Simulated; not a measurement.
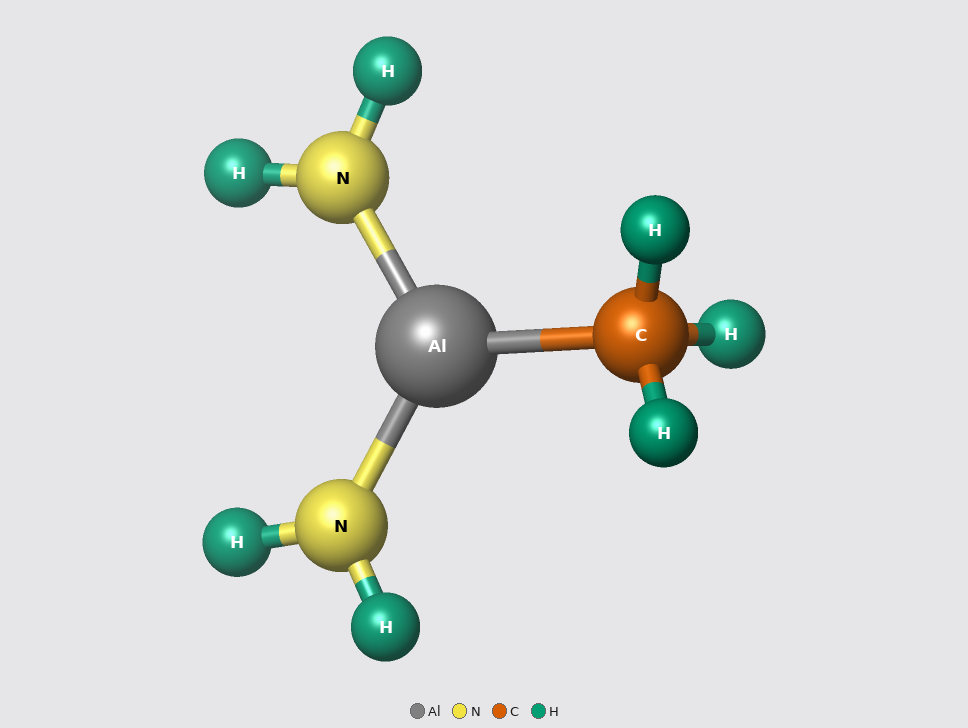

The geometry was computed by an optimisation with PBE0-D4/def2-TZVP. Properties computed with CCSD(T)/CBS estimate, frozen core: MP2 correlation extrapolated from def2-TZVPP and def2-QZVPP, CCSD(T) minus MP2 from the smaller set.

Computed properties:

The species is CH₇AlN₂.
- T1 diagnostic: 0.010
